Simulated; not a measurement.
# BiB4As3 (ordered alloy, started on the zincblende lattice) (P-43m): the gap up the ladder of methods

Wanted: a ladder of band gaps for BiB4As3 (ordered alloy, started on the zincblende lattice) (P-43m), cheapest first.

Program: an electronic-structure code. Level of theory: density functionals, hybrids and G0W0, plane waves, PAW. Results are calculated unless marked as measured.

### 1. Starting point

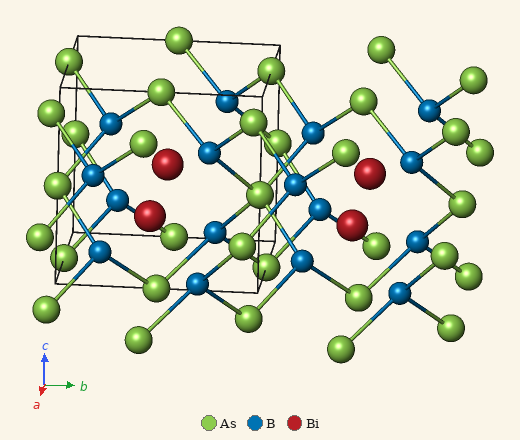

The starting structure, seen slightly off an axis (arsenic green, boron blue, bismuth red). 2×2×1 cells are drawn. Some periodic images of atoms are drawn too.

The structure was relaxed with PBE. The runs that relaxed it are not among those shown. Spin-orbit coupling is left out unless a step names it. The default PAW set here is soft_2. Its files were made with PBE.

### 2. PBE on the 6×6×6 mesh

The cheap functional maps the bands first; the places of the edges decide which points the dearer methods must see.

This step: DFT, PBE, plane waves, PAW.

input.yaml reads:

```yaml
crystal:
  lattice:
    - [4.9845882649, 0.0, 0.0]
    - [0.0, 4.9845882649, 0.0]
    - [0.0, 0.0, 4.9845882649]
  atoms:
    - { symbol: As, position: [0.5, 0.0, 0.0] }
    - { symbol: B, position: [0.235800132, 0.764199868, 0.764199868] }
    - { symbol: As, position: [0.0, 0.5, 0.0] }
    - { symbol: B, position: [0.764199868, 0.235800132, 0.764199868] }
    - { symbol: As, position: [0.0, 0.0, 0.5] }
    - { symbol: B, position: [0.764199868, 0.764199868, 0.235800132] }
    - { symbol: Bi, position: [0.5, 0.5, 0.5] }
    - { symbol: B, position: [0.235800132, 0.235800132, 0.235800132] }
kpoints:
  mp_grid: { grid: [6, 6, 6] }
  band_path:
    path:
      - [[0.0, 0.0, 0.0], [0.0, 0.5, 0.0], [0.5, 0.5, 0.0], [0.0, 0.0, 0.0], [0.5, 0.5, 0.5], [0.0, 0.5, 0.0]]
      - [[0.5, 0.5, 0.5], [0.5, 0.5, 0.0]]
    npoints: 10
hamiltonian:
  xc: pbe
scf:
  occupations: { method: fermi_dirac, width: 0.02 }
  n_extra_bands: 6
output:
  eigenvalues: true
  forces: true
  stress: true
  write_density: true
  write_potential: true
  elf: true
  volumetric_format: npy
```

The run is started by

```console
> dft run input.yaml --threads 4 --pin off --max-ram 17510MiB --backend cpu --events-out ev --progress --plain --runs-dir out
```

Numbers of over 12 decimals in the logs are rounded to 6 here.

The program printed:

```text
scf.n_extra_bands = 6 over 36 filled bands (N_el = 72.0): the run solves 42 bands
Engine: dft, aarch64-unknown-linux-gnu
Pseudopotentials: kind: paw
Pseudopotential: As, paw, valence charge 15, recommended cutoff 420 eV (normal), As.paw
Pseudopotential: B, paw, valence charge 3, recommended cutoff 420 eV (normal), B.paw
Pseudopotential: Bi, paw, valence charge 15, recommended cutoff 420 eV (normal), Bi.paw
Functional definition: PBE
  parameter kappa = 0.804
  parameter beta = 0.066725
  exchange = pbe_x(kappa = kappa, mu = beta*pi^2/3)
  correlation = pbe_c(beta = beta)
Crystal: 8 atoms, lattice volume = 123.848 Å³
Basis set: ecut = 420 eV, 2469 PW (Γ), exchange–correlation on 72×72×72 points (8 copies of the dense FFT grid, shifted against one another)
Bands: 42, of which v1, the nominal top of the filled ones, is band 36 counted from 1 (35 counted from 0)
Symmetry: 24 space group operations
Space group: P-43m (ITA 215), of the structure as read, at distance tolerance 5.0e-5 Å
k-points: 20 of 216 (time reversal used)
Non-local potential: As, projectors of the file, l = 0: 2, l = 1: 2, l = 2: 3, l = 3: 1
Non-local potential: B, projectors of the file, l = 0: 2, l = 1: 2, l = 2: 1
Non-local potential: Bi, projectors of the file, l = 0: 2, l = 1: 2, l = 2: 2, l = 3: 2
PAW form: soft (Blöchl's): semilocal exchange-correlation on the pseudo side does not see the compensation charge
PAW one-centre angular grid: As, 590 points (default); XC on 64 Gauss nodes
PAW one-centre angular grid: B, 110 points (default); XC on 64 Gauss nodes
PAW one-centre angular grid: Bi, 590 points (default); XC on 64 Gauss nodes
Initial density: superposition of atomic densities (neutral atoms: chi_scale 0, normalization atom), corrected by the library's trained network
Initial wavefunctions: pseudopotential atomic-orbital guess
Functional: x = pbe(κ = 0.804, μ = 0.219515), c = pbe(β = 0.066725)
SCF iter   1: F=—  HF=-27586.434778 eV  |F-HF|=—  |Δ(HF+E_count)|=         —  Δρ=1.29e-3  dr2=1.30e-3  ethr=1.77e-3  ⟨swp⟩=7.0  Hψ=3425  notcnv=0
preconditioner: auto → Resta (q_TF=auto, 2.492 Å⁻¹)  ε∞=5.0  [insulator: Δε(μ)=0.561 eV  Ē_g=9.433 eV  σ=0.020 eV  W_gap=1.00  n_scr=26 (ndim 8)  ℏωp=18.9 eV  f_vac=0.002  D(μ)=0.00/eV (n_scr^D=0)  ε∞_Penn≈5.0]
SCF iter   2: F=—  HF=-27586.433760 eV  |F-HF|=—  |Δ(HF+E_count)|=   1.02e-3  Δρ=6.35e-4  dr2=3.39e-4  ethr=1.81e-6  ⟨swp⟩=2.6  Hψ=1691  notcnv=0  defer=16
SCF iter   3: F=—  HF=-27586.433997 eV  |F-HF|=—  |Δ(HF+E_count)|=   2.36e-4  Δρ=2.13e-4  dr2=5.28e-5  ethr=4.71e-7  ⟨swp⟩=2.0  Hψ=1526  notcnv=0  defer=16
SCF iter   4: F=—  HF=-27586.434012 eV  |F-HF|=—  |Δ(HF+E_count)|=   1.56e-5  Δρ=6.66e-5  dr2=6.36e-6  ethr=7.34e-8  ⟨swp⟩=2.0  Hψ=1526  notcnv=0  defer=16
SCF iter   5: F=—  HF=-27586.434012 eV  |F-HF|=—  |Δ(HF+E_count)|=   2.53e-7  Δρ=2.76e-5  dr2=9.98e-7  ethr=8.84e-9  ⟨swp⟩=2.0  Hψ=1174  notcnv=0  defer=16
SCF iter   6: F=-27586.434013 eV  HF=-27586.434013 eV  |F-HF|=7.04e-9  |Δ(HF+E_count)|=   6.79e-7  Δρ=6.89e-6  dr2=6.51e-8  ethr=1.39e-10  ⟨swp⟩=11.2  Hψ=6311  notcnv=0
SCF 1 converged in 6 iterations: F = -27586.434013 eV  dr2 = 6.51e-8
[...]
NSCF: frozen V_eff on 62 k-points
SCF converged after 6 iterations
Free energy (F): -27586.434013 eV
Harris-Foulkes:  -27586.434013 eV  (|F-HF|=7.04e-9)
Internal energy: -27586.434013 eV  (E = F + TS)
E sigma→0 (E₀):  -27586.434013 eV
Fermi energy:    11.222367 eV
--- Per-component energies (eV) ---
  E_band       = -731.832147
  E_kinetic    = 800.948619
  E_local      = -6749.855869  (includes V_loc(G=0)·N_el)
  E_nonlocal   = -1401.673030
  E_hartree    = 3379.749229
  E_xc         = -513.364017
  E_vxc        = -530.145034  (∫ρ·V_xc dr)
  E_paw        = -16489.894171  (= ΣΔE_a)
  E_vpaw       = 389.382775  (= ΣTr[D̂ρ^β])
  E_aug_tail   = -0.000401  (compensation charges beyond the density's cutoff)
  E_ewald      = -6612.344373
  E_smearing   = -0.000000  (= −TS)
  E_closure    = -0.000000  (closes the sum)
  Σ components = -27586.434013   (vs F -27586.434013, Δ=0.00e0)
--- Forces (eV/Å), atoms counted from 1 ---
  atom   1  As     0.00000000    -0.00000000     0.00000000
  atom   2  B     -0.00426008     0.00426008     0.00426008
  atom   3  As     0.00000000    -0.00000000     0.00000000
  atom   4  B      0.00426008    -0.00426008     0.00426008
  atom   5  As     0.00000000    -0.00000000    -0.00000000
  atom   6  B      0.00426008     0.00426008    -0.00426008
  atom   7  Bi     0.00000000     0.00000000    -0.00000000
  atom   8  B     -0.00426008    -0.00426008    -0.00426008
  max |Σ_I F_I| component: 6.43e-16 eV/Å
--- Stress (GPa, compression-positive) ---
        0.047932      -0.000000      -0.000000
       -0.000000       0.047932      -0.000000
        0.000000      -0.000000       0.047932
  P = ⅓ Tr σ = 0.0479 GPa (0.479 kbar)
--- Band table (eV; the first three rows and the last of 20) ---
  k-point 0: bands = [... 32 lower, 7.1351, 10.9325, 10.9325, 10.9325, 11.4903, 12.0697, 12.0697, 12.0697, ... 2 higher]
  k-point 1: bands = [... 32 lower, 7.1371, 10.1052, 10.3924, 10.3924, 11.8058, 12.1890, 12.6628, 12.6628, ... 2 higher]
  k-point 2: bands = [... 32 lower, 7.4894, 8.5220, 9.4189, 9.4189, 11.9084, 12.6768, 13.5871, 14.1408, ... 2 higher]
  k-point 19: bands = [... 32 lower, 8.7164, 9.9178, 9.9178, 9.9178, 12.5450, 12.5450, 12.5450, 12.9854, ... 2 higher]
```

It took 8.1 s on 4 threads of Arm Neoverse V1, shared host; peak memory 0.55 GiB.

Numbers from this step:

- pressure: 0.04793 GPa
- filled bands: 36
- gap: 0.5578 eV
- valence top at: Γ
- conduction bottom at: Γ
- least direct gap: 0.5578 eV

The gap is direct, at Γ.

### 3. PBE+SOC on the 6×6×6 mesh

Spin-orbit coupling can split or shift the edges; a non-collinear run measures by how much.

This step: DFT, PBE with spin-orbit coupling, plane waves, PAW.

input.yaml, the sections that differ from step 2:

```yaml
kpoints:
  mp_grid: { grid: [6, 6, 6] }
  band_path:
    path: [[0.0, 0.0, 0.0], [0.0, 0.5, 0.0], [0.5, 0.5, 0.0], [0.5, 0.5, 0.5]]
    npoints: 1
scf:
  occupations: { method: fermi_dirac, width: 0.02 }
  n_extra_bands: 12
magnetization:
  noncollinear: true
  spin_orbit: true
output:
  eigenvalues: true
  forces: true
  stress: true
# crystal, hamiltonian: as in step 2
```

The program printed:

```text
[...]
non-collinear run that drives no moment, with spin-orbit: no starting moment large enough to seed its density (crystal.atoms[].spin), no starting occupations that ask for one, no magnetisation constraint and no magnetic field, so the semilocal B_xc is pinned to zero
Crystal: 8 atoms, lattice volume = 123.848 Å³
Basis set: ecut = 420 eV, 2469 PW (Γ), exchange–correlation on 72×72×72 points (8 copies of the dense FFT grid, shifted against one another)
Bands: 84, of which v1, the nominal top of the filled ones, is band 72 counted from 1 (71 counted from 0)
Symmetry: 24 space group operations + 24 with time reversal
[...]
k-points: 20 of 216 (time reversal used)
Projection manifold: j_resolved (fully-relativistic pseudo-atomic orbitals)
[...]
atom   4  B      0.00341555    -0.00341555     0.00341555
  atom   5  As     0.00000000    -0.00000000    -0.00000000
  atom   6  B      0.00341555     0.00341555    -0.00341555
  atom   7  Bi     0.00000000    -0.00000000     0.00000000
  atom   8  B     -0.00341555    -0.00341555    -0.00341555
  max |Σ_I F_I| component: 5.39e-16 eV/Å
--- Stress (GPa, compression-positive) ---
       -0.106633       0.000000       0.000000
        0.000000      -0.106633      -0.000000
        0.000000      -0.000000      -0.106633
  P = ⅓ Tr σ = -0.1066 GPa (-1.066 kbar)
--- Band table (eV; the first three rows and the last of 20) ---
  k-point 0: bands = [... 68 lower, 11.0994, 11.0994, 11.0994, 11.0994, 11.4844, 11.4844, 12.0641, 12.0641, ... 8 higher]
  k-point 1: bands = [... 68 lower, 10.3881, 10.3881, 10.5781, 10.5781, 11.8047, 11.8047, 12.1774, 12.1774, ... 8 higher]
  k-point 2: bands = [... 68 lower, 9.2382, 9.2382, 9.6344, 9.6344, 11.9043, 11.9043, 12.6598, 12.6598, ... 8 higher]
  k-point 19: bands = [... 68 lower, 10.1728, 10.1728, 10.1728, 10.1728, 12.5250, 12.5250, 12.5250, 12.5250, ... 8 higher]
[key lines of the parts left out:]
SCF converged after 8 iterations
Magnetization: |M| = 0.0000 μB,  M = (+0.0000, +0.0000, +0.0000) μB
Free energy (F): -27628.553257 eV
Fermi energy:    11.298839 eV
```

It took 26 s on 4 threads; peak memory 1.4 GiB.

This step gave:

* pressure: -0.1066 GPa
* gap: 0.3850 eV
* valence top at: Γ
* conduction bottom at: Γ
* least direct gap: 0.3850 eV

The gap stands −0.17 eV against PBE.

### 4. r2SCAN on the 6×6×6 mesh

r2SCAN sits between gradient functionals and hybrids in what it does to gaps, at little more than semilocal cost.

This step: DFT, r2SCAN, plane waves, PAW.

input.yaml: that of step 3 with these lines changed.

```diff
@@ -20,9 +20,6 @@
 hamiltonian:
-  xc: pbe
+  xc: r2scan
 scf:
-  occupations: { method: fermi_dirac, width: 0.02 }
-  n_extra_bands: 12
-magnetization:
-  noncollinear: true
-  spin_orbit: true
+  occupations: { method: fixed }
+  n_extra_bands: 6
 output:
@@ -31 +28,5 @@
   stress: true
+  write_density: true
+  write_potential: true
+  elf: true
+  volumetric_format: npy
```

The program printed:

```text
[...]
Crystal: 8 atoms, lattice volume = 123.848 Å³
Basis set: ecut = 500 eV, 3119 PW (Γ), exchange–correlation on 160×160×160 points (64 copies of the dense FFT grid, shifted against one another)
Bands: 42, of which v1, the nominal top of the filled ones, is band 36 counted from 1 (35 counted from 0)
Symmetry: 24 space group operations
[...]
k-point 0: bands = [... 32 lower, 6.8365, 10.8747, 10.8747, 10.8747, 11.6024, 12.1323, 12.1323, 12.1323, ... 2 higher]
  k-point 1: bands = [... 32 lower, 6.8413, 10.0016, 10.2916, 10.2916, 11.9007, 12.2992, 12.7590, 12.7590, ... 2 higher]
  k-point 2: bands = [... 32 lower, 7.2112, 8.3271, 9.2577, 9.2577, 11.9892, 12.8067, 13.7537, 14.3221, ... 2 higher]
  k-point 19: bands = [... 32 lower, 8.4970, 9.7819, 9.7819, 9.7819, 12.6801, 12.6801, 12.6801, 13.1424, ... 2 higher]
[key lines of the parts left out:]
SCF converged after 7 iterations
Free energy (F): -27629.287260 eV
Fermi energy:    10.874742 eV
P = ⅓ Tr σ = -1.8255 GPa (-18.255 kbar)
```

The job ended after 8.9 s (4 threads; peak memory 0.67 GiB; 34 s of CPU time).

Numbers from this step:

| Property | Result |
| --- | --- |
| pressure | -1.825 GPa |
| gap | 0.7277 eV |
| valence top at | Γ |
| conduction bottom at | Γ |
| least direct gap | 0.7277 eV |

The gap stands +0.17 eV against PBE.

### 5. HSE06 on the 4×4×4 mesh

HSE06 mixes in a quarter of exact exchange at short range. Exchange couples all pairs of k points, which makes a full band path dear, so levels are read on the mesh and at chosen points.

This step: DFT, HSE06, plane waves, PAW.

input.yaml: that of step 4 with these lines changed.

```diff
@@ -15,3 +15,3 @@
 kpoints:
-  mp_grid: { grid: [6, 6, 6] }
+  mp_grid: { grid: [4, 4, 4] }
   band_path:
@@ -20,3 +20,3 @@
 hamiltonian:
-  xc: r2scan
+  xc: hse06
 scf:
@@ -26,7 +26 @@
   eigenvalues: true
-  forces: true
-  stress: true
-  write_density: true
-  write_potential: true
-  elf: true
-  volumetric_format: npy
```

The program printed:

```text
[...]
davidson cushion auto → on  (no smearing: the cushion is to keep the highest requested band from converging to the state above it; pin scf.eigensolver.cushion to override)
Crystal: 8 atoms, lattice volume = 123.848 Å³
Basis set: ecut = 420 eV, 2469 PW (Γ)
Bands: 42, of which v1, the nominal top of the filled ones, is band 36 counted from 1 (35 counted from 0)
Symmetry: 24 space group operations
[...]
k-points: 10 of 64 (time reversal used)
[...]
Fermi energy:    10.599295 eV
[...]
--- Band table (eV; the first three rows and the last of 10) ---
  k-point 0: bands = [... 32 lower, 6.4203, 10.5993, 10.5993, 10.5993, 11.7550, 12.2948, 12.2948, 12.2948, ... 2 higher]
  k-point 1: bands = [... 32 lower, 6.5769, 8.9124, 9.4920, 9.4920, 12.0829, 12.9156, 13.6596, 13.6645, ... 2 higher]
  k-point 2: bands = [... 32 lower, 7.2347, 7.2347, 8.2832, 8.2832, 12.3640, 12.7115, 15.0583, 15.1766, ... 2 higher]
  k-point 9: bands = [... 32 lower, 8.1541, 9.4787, 9.4787, 9.4787, 12.9530, 12.9530, 12.9530, 13.4089, ... 2 higher]
[key lines of the parts left out:]
Free energy (F): -27594.438881 eV
```

It took 56 s on 4 threads; peak memory 2.4 GiB; 3.4 min of CPU time.

This step gave:

* gap: 1.156 eV
* valence top at: Γ
* conduction bottom at: Γ
* least direct gap: 1.156 eV

The gap stands +0.60 eV against PBE.

(Part 1 of 2 ends here.)

[Paths, hosts, dates, memory and timing lines, banners, echoed tables and standing remarks are left out of the program output.]

[Logs are printed without paths, hosts, clocks, repeated set-up lines and the standing remarks that a program may print on its own settings, such as how far it seeks lower states.]

[Runs of the session that timed out or met a known fault of the program may be left out.]

[Cells called generated may have been cut or substituted from an entry of the Crystallography Open Database or the Materials Project.]

[Hosts, paths, dates, database ids (printed as entryN), source tags and the programs' standing remarks are cut or masked in the printed files.]
